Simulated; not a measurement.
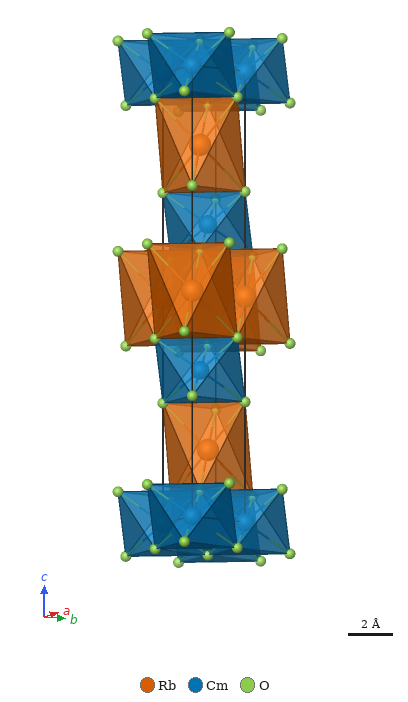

Fig. 1: The input geometry (polyhedral view of the cell 3 times as large as that of the calculation, set on its symmetry axes, seen at an oblique angle; polyhedra are completed across the faces of the cell).

## Run report: RbCmO₂, single-point calculation

System: RbCmO₂ (4 atoms in the cell).
Method: DFT PBE+U, scalar-relativistic, plane waves, PAW, Ueff = 4 eV on Cm f, spin-polarised.

The structure was built on a prototype by a generator; it need not be a known phase.

### The input
```yaml
crystal:
  lattice:
    - [1.9143795933, 1.1052675735, 6.9499284471]
    - [-1.9143795933, 1.1052675735, 6.9499284471]
    - [0.0, -2.2105351472, 6.9499284471]
  atoms:
    - { symbol: Rb, position: [0.5, 0.5, 0.5] }
    - { symbol: Cm, position: [0.0, 0.0, 0.0], spin: 7.0 }
    - { symbol: O, position: [0.2667, 0.2667, 0.2667] }
    - { symbol: O, position: [0.7333, 0.7333, 0.7333] }
basis:
  ecutwfc: 420
  ecutrho_ratio: 4
kpoints:
  mp_grid: { grid: [6, 6, 6] }
hamiltonian:
  xc: pbe
  hubbard: { sites: [{ species: Cm, l: f, u_eff: 4.0 }] }
scf:
  occupations: { method: gaussian, width: 0.05 }
  lower_state_search: "off"
output:
  forces: true
  stress: true
  eigenvalues: true
  populations: true
  hubbard: { sites: [{ species: Cm, l: f }] }
magnetization:
  spin_polarized: true
checkpoint:
  read: start.run
  write: ck
  compress: false
  write_wavefunctions: false
  write_every: 100000
```

Run on 2 threads of Arm Neoverse V2, 24 GiB of memory available, shared host.

Run as:
```bash
dft run input.yaml --threads 2 --pin off --max-ram 3072MiB --backend cpu --events-out ev --progress --plain --runs-dir out
```

### Output
```
basis.fft_grid_basis auto: the FFT boxes are laid along the combinations [[1, 0, -1], [0, 1, -1], [0, 0, 1]] of the cell's own vectors, 3.829, 3.829 and 7.293 Å long. The dense box has 27×27×50 points. Along the cell's own vectors, as sized, it would have 50×50×50, 3.43 times as many. Of the 12 symmetry operations that the crystal satisfies within crystal.symmetry.tolerance (time reversal apart; of a slab, those that keep its plane) the dense box along the cell's own vectors carries 12, and the one as laid loses 8 of those. basis.fft_grid_basis: typed keeps the cell's own vectors: state it where this run's energies or levels are differenced outside the engine with another run's, or held beside a run that keeps those vectors.
Rb: projections on atomic orbitals take those of the free atom [Ar 3d10] 4s2 4p6 5s1, of charge +0.00 (hamiltonian.pseudopotentials.projection_atoms); the dataset's partial waves leave at most 2.5e-6 of an orbital's norm unspanned inside its sphere
Cm: projections on atomic orbitals take those of the free atom [Xe 4f14 5d10] 5f7 6s2 6p6 6d1 7s2, of charge +0.00 (hamiltonian.pseudopotentials.projection_atoms); the dataset's partial waves leave at most 1.5e-4 of an orbital's norm unspanned inside its sphere
O: projections on atomic orbitals take those of the free atom [He] 2s2 2p4, of charge +0.00 (hamiltonian.pseudopotentials.projection_atoms); the dataset's partial waves leave at most 1.9e-8 of an orbital's norm unspanned inside its sphere
Engine: dft, aarch64-unknown-linux-gnu
Pseudopotentials: kind: paw
Pseudopotential: Rb, paw, valence charge 9, recommended cutoff 420 eV (normal), Rb.paw
Pseudopotential: Cm, paw, valence charge 18, recommended cutoff 420 eV (normal), Cm.paw
Pseudopotential: O, paw, valence charge 6, recommended cutoff 420 eV (normal), O.paw
Functional definition: PBE
  parameter kappa = 0.804
  parameter beta = 0.06672455060314922
  exchange = pbe_x(kappa = kappa, mu = beta*pi^2/3)
  correlation = pbe_c(beta = beta)
Crystal: 4 atoms, lattice volume = 88.232 Å³
Basis set: ecut = 420 eV, 1733 PW (Γ), FFT grids on a1−a3, a2−a3, a3, exchange–correlation on 54×54×100 points (8 copies of the dense FFT grid, shifted against one another)
Bands: 28, of which v1, the nominal top of the filled ones, is band 20 counted from 1 (19 counted from 0)
Symmetry: 12 space group operations
Space group: R-3m (ITA 166), of the structure as read, at distance tolerance 4.5e-5 Å
Magnetic group: BNS 166.97 (UNI 1327), of the structure as read, at distance tolerance 4.5e-5 Å
k-points: 32 of 216
Non-local potential: Rb, projectors of the file, l = 0: 3, l = 1: 2, l = 2: 2
Non-local potential: Cm, projectors of the file, l = 0: 3, l = 1: 2, l = 2: 2, l = 3: 3
Non-local potential: O, projectors of the file, l = 0: 2, l = 1: 2, l = 2: 1
PAW form: soft (Blöchl's): semilocal exchange-correlation on the pseudo side does not see the compensation charge
PAW one-centre angular grid: Rb, 110 points (default); XC on 64 Gauss nodes
PAW one-centre angular grid: Cm, 590 points (default); XC on 64 Gauss nodes
PAW one-centre angular grid: O, 110 points (default); XC on 64 Gauss nodes
Initial density: read from a saved state, or passed on in memory by an earlier SCF of this step, an earlier step, the calling program or the single point that the run made first
Stability of the state it starts from, as read at its close in the collinear treatment: not read negative (Ritz values of 1 − χ₀K, real part plus size of imaginary part, from 0.89 to 1.0, by its mixing steps under the symmetry group of the SCF that read it); its run was given moments
Starting moments: Σ|m| = 7 μB on 1 of 4 sites; this step starts from the density that it was given
Initial wavefunctions: pseudopotential atomic-orbital guess
Functional: x = pbe(κ = 0.804, μ = 0.2195149727645171), c = pbe(β = 0.06672455060314922)
iter 1 solved again at ethr=2.32e-7 eV; its pass at ethr=3.10e-3 eV (dr2=9.07e-5 eV) is discarded
SCF iter   1: F=—  HF=-20600.292024 eV  |F-HF|=—  |Δ(HF+E_count)|=         —  Δρ=2.31e-4 (↑2.31e-4 ↓6.66e-5)  dr2=8.02e-5  dr2_m=5.55e-6  M=7.000 μB ∫|m|=7.171 μB  β_m=0.30  ethr=2.32e-7  ⟨swp⟩=3.2  Hψ=13311  notcnv=0
preconditioner: auto → Resta (q_TF=auto, 2.381 Å⁻¹)  ε∞=4.4  [insulator: Δε(μ)=2.032 eV  Ē_g=12.775 eV  σ=0.050 eV  W_gap=1.00  n_scr=22 (ndim 8)  ℏωp=23.4 eV  f_vac=0.049  D(μ)=0.00/eV (n_scr^D=0)  ε∞_Penn≈4.4]
spin=Collinear: Resta preconditioning applied to the charge; magnetization (m = ρ↑ − ρ↓) channel mixes plain (no charge-response kernel on spin).
SCF iter   2: F=—  HF=-20600.292012 eV  |F-HF|=—  |Δ(HF+E_count)|=   1.21e-5  Δρ=1.11e-4 (↑1.11e-4 ↓6.15e-5)  dr2=8.76e-6  dr2_m=3.41e-6  M=7.000 μB ∫|m|=7.171 μB  β_m=0.36  ethr=2.06e-7  ⟨swp⟩=2.0  Hψ=2155  notcnv=0
SCF iter   3: F=—  HF=-20600.292013 eV  |F-HF|=—  |Δ(HF+E_count)|=   8.51e-7  Δρ=6.73e-5 (↑6.73e-5 ↓4.83e-5)  dr2=3.19e-6  dr2_m=1.69e-6  M=7.000 μB ∫|m|=7.172 μB  β_m=0.63  ethr=2.25e-8  ⟨swp⟩=1.6  Hψ=2000  notcnv=0
iter 4 met the thresholds in force, and the SCF goes on: an eigenvalue changes by 0.81 meV, over its tolerance of 0.50 meV (output.eigenvalues, Limitations)
SCF iter   4: F=-20600.292015 eV  HF=-20600.292015 eV  |F-HF|=7.39e-8  |Δ(HF+E_count)|=   1.58e-6  Δρ=1.09e-5 (↑9.14e-6 ↓1.09e-5)  dr2=9.06e-8  dr2_m=5.24e-8  M=7.000 μB ∫|m|=7.173 μB  β_m=0.68  ethr=2.56e-10  ⟨swp⟩=4.3  Hψ=7656  notcnv=0
SCF iter   5: F=-20600.292015 eV  HF=-20600.292015 eV  |F-HF|=1.75e-8  |Δ(HF+E_count)|=   9.24e-8  Δρ=4.48e-6 (↑4.48e-6 ↓3.25e-6)  dr2=1.65e-8  dr2_m=5.64e-9  M=7.000 μB ∫|m|=7.173 μB  ethr=2.32e-10  ⟨swp⟩=2.0  Hψ=5856  notcnv=0
SCF 1 converged in 5 iterations: F = -20600.292015 eV  dr2 = 1.65e-8
  greatest PAW one-centre occupation: 0.994 electrons in one spin orbital (limit 2), on the Cm atom at site 1 (counted from 0), in its partial waves of l = 0
SCF converged after 5 iterations
an eigenvalue changed by more than its tolerance at an iteration that met the thresholds in force, so the SCF went on 1 time: the last check found none over its tolerance
Magnetization: 7.0000 μB (23.0000 up, 16.0000 down)
Absolute magnetization: 7.1732 μB (∫|ρ↑−ρ↓|, with the PAW one-centre terms)
Spin contamination: 0.0154 ħ² per cell (⟨S²⟩ above its minimum at these occupations)
Per-site moments (μB) at R_I (Å): [(0.0017903733539037811, 1.2536539202175305), (6.659037301061007, 1.0769800925709572), (-0.03646188356544517, 1.076980092570958), (-0.03646188356544494, 1.0769800925709572)]
Free energy (F): -20600.292015 eV
Harris-Foulkes:  -20600.292015 eV  (|F-HF|=1.75e-8)
Internal energy: -20600.292015 eV  (E = F + TS)
E sigma→0 (E₀):  -20600.292015 eV
Fermi energy:    8.234346 eV
--- Per-component energies (eV) ---
  E_band       = -141.026748
  E_kinetic    = 887.380052
  E_local      = -3627.487596  (includes V_loc(G=0)·N_el)
  E_nonlocal   = 1054.072366
  E_hartree    = 1330.571951
  E_xc         = -452.313603
  E_vxc        = -514.729608  (∫ρ·V_xc dr)
  E_hubbard    = 0.195421  (on-site DFT+U / exact-exchange correction)
  E_vhub       = -13.775551  (the Hubbard potential's part of the band-sum identity)
  E_paw        = -16840.620718  (= ΣΔE_a)
  E_vpaw       = -587.634137  (= ΣTr[D̂ρ^β])
  E_aug_tail   = 0.004707  (compensation charges beyond the density's cutoff)
  E_ewald      = -2952.094595
  E_smearing   = -0.000000  (= −TS)
  E_closure    = -0.000000  (closes the sum)
  Σ components = -20600.292015   (vs F -20600.292015, Δ=0.00e0)
--- Forces (eV/Å), atoms counted from 1 ---
  atom   1  Rb    -0.00000000     0.00000000    -0.00000000
  atom   2  Cm     0.00000000     0.00000000     0.00000000
  atom   3  O      0.00000000    -0.00000000     1.67077876
  atom   4  O      0.00000000     0.00000000    -1.67077876
  max |Σ_I F_I| component: 3.78e-31 eV/Å
--- Stress (GPa, compression-positive) ---
      -10.570891       0.000000       0.000000
        0.000000     -10.570891       0.000000
        0.000000       0.000000     -10.691501
  P = ⅓ Tr σ = -10.6111 GPa (-106.111 kbar)
--- Band table (eV; the first three rows and the last of 64) ---
  k-point 0 ↑: bands = ["-43.3680", "-18.4857", "-13.4403", "-12.9794", "-12.9794", "-8.2104", "-7.7474", "-2.4368", "-2.2420", "-2.2420", "3.3236", "3.3236", "3.3503", "3.4375", "3.5677", "3.5677", "3.7252", "4.6792", "5.6364", "5.6364", "7.1462", "7.2173", "7.2173", "9.2505", "11.7580", "11.7859", "11.7859", "12.4202"]
  k-point 1 ↑: bands = ["-43.3649", "-18.4628", "-13.3955", "-13.1408", "-13.0065", "-8.0734", "-7.8103", "-2.4578", "-2.4300", "-2.2922", "3.3321", "3.3697", "3.3968", "3.4478", "3.4990", "3.5593", "3.6435", "5.0449", "5.6674", "5.7937", "6.5083", "7.0249", "7.0557", "10.2581", "11.3364", "11.9655", "12.2533", "12.8223"]
  k-point 2 ↑: bands = ["-43.3585", "-18.4166", "-13.4465", "-13.2905", "-13.0605", "-8.0260", "-7.7471", "-2.8471", "-2.4231", "-2.3900", "3.3658", "3.4367", "3.4493", "3.5089", "3.5102", "3.5400", "3.5745", "5.1426", "5.6384", "5.9290", "6.2343", "6.8126", "6.8308", "10.6343", "11.8564", "12.4737", "12.6721", "13.2755"]
  k-point 31 ↓: bands = ["-39.5236", "-18.4847", "-10.9562", "-10.1684", "-10.1684", "-8.3099", "-7.4289", "-2.4376", "-2.2403", "-2.2403", "5.1221", "5.8053", "5.8053", "6.0499", "6.5550", "6.5550", "11.0256", "11.0947", "11.4368", "11.5314", "11.5314", "11.7861", "11.8534", "11.8534", "11.8865", "12.6363", "13.0545", "13.0545"]
Occupation matrices written to [file]
--- Löwdin populations: 4 sites ---
  site symbol       q [e]    m [muB]
     0     Rb      8.1560     0.0017
     1     Cm     17.0194     7.0685
     2      O      6.8262    -0.0417
     3      O      6.8262    -0.0417
  spilling = 0.004414 (of n_electrons = 39.000000)
--- Occupation matrices: 1 shell (run DFT+U table (all-electron-ortho-atomic); ε = 1.13e-2) ---
  Cm1 f_5F: site group D3d (-3m)
  Cm1 f_5F up     Tr n = 6.9919  λ = 0.998 0.998 0.999 0.999 0.999 1.000 1.000  [7× z3 0.14 (T1u 0.43) Eu(0.57)]
  Cm1 f_5F dn     Tr n = 0.0913  λ = 0.000 0.007 0.007 0.009 0.020 0.020 0.027  [7× z3 0.14 (T1u 0.43) Eu(0.57)]
  Tr n, λ and their labels are of the run-group-symmetrised matrices; stabiliser: 12 of 24 elements of G0×{1,Θ} (closed), max defect 3.7e-15 at τ = 2.4e-3
```

### File populations.tsv
```
# site	symbol	l	j	q_up	q_dn
# orbitals = lowdin
# n_electrons = 39.000000
# spilling = 0.004414
# projection_atom_Rb: [Ar 3d10] 4s2 4p6 5s1
# projection_atom_Cm: [Xe 4f14 5d10] 5f7 6s2 6p6 6d1 7s2
# projection_atom_O: [He] 2s2 2p4
0	Rb	0_4S	-	0.969989	0.969444
0	Rb	0_5S	-	0.131529	0.130869
0	Rb	1_4P	-	2.977312	2.976810
1	Cm	0_6S	-	0.980382	0.981636
1	Cm	0_7S	-	0.221029	0.196631
1	Cm	1_6P	-	2.986341	2.981537
1	Cm	2_6D	-	0.863884	0.720682
1	Cm	3_5F	-	6.992352	0.094972
2	O	0_2S	-	0.901465	0.900243
2	O	1_2P	-	2.490784	2.533738
3	O	0_2S	-	0.901465	0.900243
3	O	1_2P	-	2.490784	2.533738
```

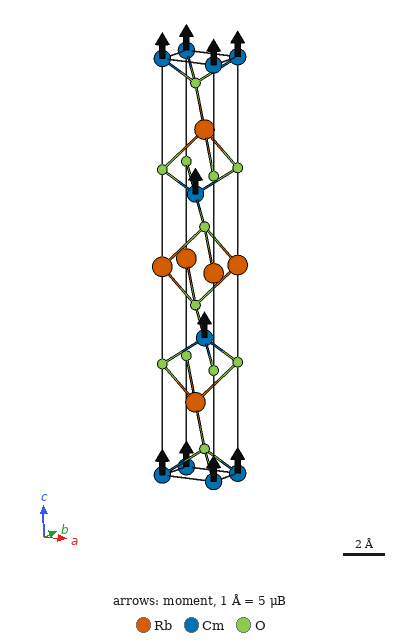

Fig. 2: Magnetic moments of the sites as black arrows (ball-and-stick view of the cell 3 times as large as that of the calculation, set on its symmetry axes, seen slightly off an axis); small moments hardly show. The run is collinear, so the axis drawn is arbitrary. Site moments: Cm2 (6.66 μB). They are counted near the atoms and needn't add up to the moment of the cell. Atoms are counted from 1 in the order of the input.

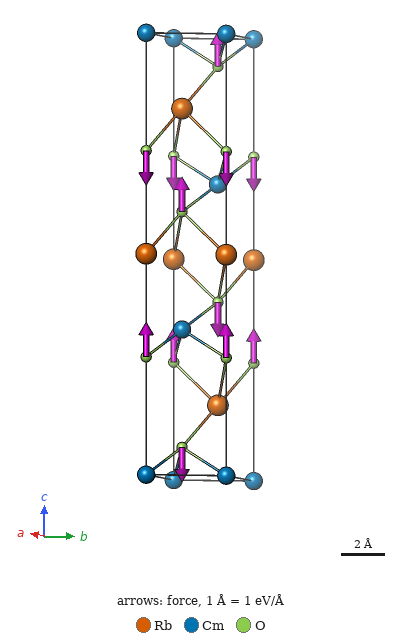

Fig. 3: Forces on the atoms as pink arrows (ball-and-stick view of the cell 3 times as large as that of the calculation, set on its symmetry axes, seen at an oblique angle). The largest act on O3, O4 (1.67 eV/Å). Atoms are counted from 1 in the order of the input and aren't labelled in the picture. The geometry is not a stationary point of this energy.

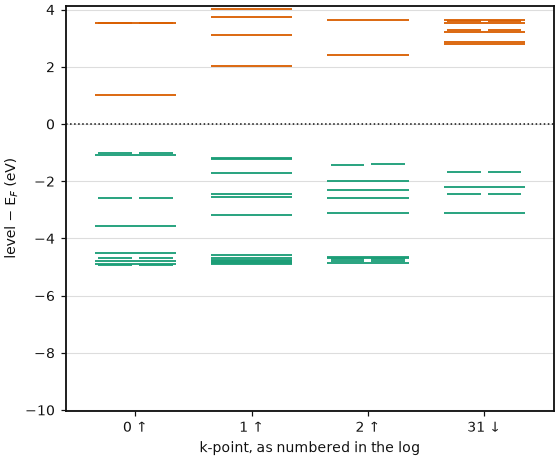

Fig. 4: Kohn–Sham levels near the Fermi level (dotted) at the few k-points that the log prints; levels within 0.02 eV of each other stand side by side. Among these points the highest filled and lowest empty levels are 2.03 eV apart, which is the gap on the mesh.

### Summary

- outcome: converged
- space group (tolerance 0.01 Å): R-3m (166)
- electrons treated: 39
- free energy: −20600.2920 eV
- Fermi energy: 8.234 eV
- gap on the k-point mesh: 2.03 eV
- net moment of the cell: 7.00 μB
- integrated absolute moment: 7.17 μB
- pressure: −10.61 GPa
- largest force (length of the vector): 1.671 eV/Å
- wall time: 6 s (CPU time 11 s)
- peak memory: 0.52 GiB

### Notes

The electronic state found may not be the lowest one. Warnings of the run: the state was not tested for a lower one. DFT+U on an f shell has many self-consistent states, and spin–orbit coupling is left out here. The cell is under a tension of 10.6 GPa at this level, so it is not at its equilibrium volume.
